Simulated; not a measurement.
**Run report: SiN₂H₄, single-point calculation**

SiN₂H₄, computed with CCSD(T)/def2-TZVP, RHF.

The geometry was optimised with B3LYP/def2-SVP.

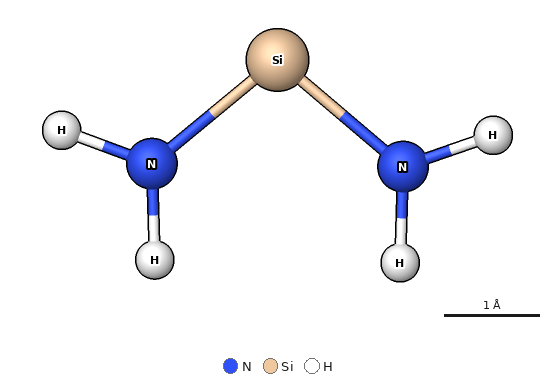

The structure (ball-and-stick view, seen on its broad side). Bond lengths as drawn: H–N 1.02 Å and N–Si 1.73 Å.

## Results in brief

```tsv
quantity	value
outcome	converged
total energy	−400.823755 hartree
SCF energy	−400.252701 hartree
MP2 energy	−400.774980 hartree
CCSD energy	−400.802108 hartree
correlation energy	−0.571054 hartree
(T) correction	−0.021648 hartree
basis functions	123
T1 diagnostic	0.013
SCF solution under orbital rotations	stable
hardware	1 thread of Arm Neoverse V1, 24 GiB of memory available, shared host
wall time	12 s
peak memory	0.56 GiB
```

## Input
```yaml
crystal:
  periodic: [false, false, false]
  atoms:
    - {symbol: N, position_ang: [-0.966560, 0.622673, -0.750159]}
    - {symbol: Si, position_ang: [0.596621, 0.700178, -0.002201]}
    - {symbol: "N", position_ang: [0.828879, -0.972368, 0.394814]}
    - {symbol: H, position_ang: [-1.554770, -0.195623, -0.897031]}
    - {symbol: H, position_ang: [-1.406956, 1.464674, -1.107862]}
    - {symbol: H, position_ang: [0.199934, -1.754250, 0.220854]}
    - {symbol: H, position_ang: [1.678252, -1.276483, 0.860586]}
basis:
  gaussian: {orbitals: def2-TZVP}
correlation: {method: ccsd_t, frozen_orbitals: {H: 0, "N": 1, Si: 5}}
scf: {omitted_lower_state_checks: [cluster_reference, increment]}
```

Command:
```bash
dft run job.yaml --threads 1 --pin off --max-ram 3480MiB --events-out events.jsonl --progress --plain --runs-dir runs
```

## The program's output
```
Functional definition: HF
  name "HF"
  exchange = exact_x
  correlation = 0
these checks for a lower state are left out or cut short: cluster_reference, increment
812 factors; integrals over basis functions are off by at most 1.2e-3 eV
mean field evaluation 1: about -10887.0623 eV, gradient 4.6e1 eV
mean field evaluation 2: about -10887.0708 eV, gradient 4.6e1 eV
mean field evaluation 4: about -10891.3832 eV, gradient 3.1e0 eV
mean field evaluation 8: about -10891.4307 eV, gradient 1.5e-1 eV
mean field -10891.43084795 eV, -400.2527011852 hartree, gradient 3.0e-6 eV, S^2 0.000000; 0 other end points of the search recorded, 0 dependent functions left out
7 core orbitals not correlated: weight in the atoms' cores, before any rotation towards them, 1.000 or more for the frozen orbitals, at most 0.000 for the correlated occupied ones
reference -10891.43084795 eV, -400.2527011852 hartree; 9, 9 occupied and 107, 107 virtual orbitals, 812 factors
second order -14.21193751 eV of doubles, -0.00000000 eV of singles
cycle   1  -14.51435835 eV  change   -3.0e-1 eV  update   8.5e-2
cycle   2  -14.88544319 eV  change   -3.7e-1 eV  update   2.7e-2
cycle   3  -14.96087304 eV  change   -7.5e-2 eV  update   1.4e-2
cycle   4  -14.95030433 eV  change    1.1e-2 eV  update   3.3e-3
cycle   5  -14.95046119 eV  change   -1.6e-4 eV  update   1.6e-3
cycle   6  -14.95029750 eV  change    1.6e-4 eV  update   4.8e-4
cycle   7  -14.95007604 eV  change    2.2e-4 eV  update   1.5e-4
cycle   8  -14.95011056 eV  change   -3.5e-5 eV  update   5.3e-5
cycle   9  -14.95011224 eV  change   -1.7e-6 eV  update   1.5e-5
perturbative correction -0.58906066 eV, -0.0216475802 hartree
Total energy: -10906.97002086 eV, -400.8237552567 hartree
Checks for a lower state left out: cluster_reference, increment
```
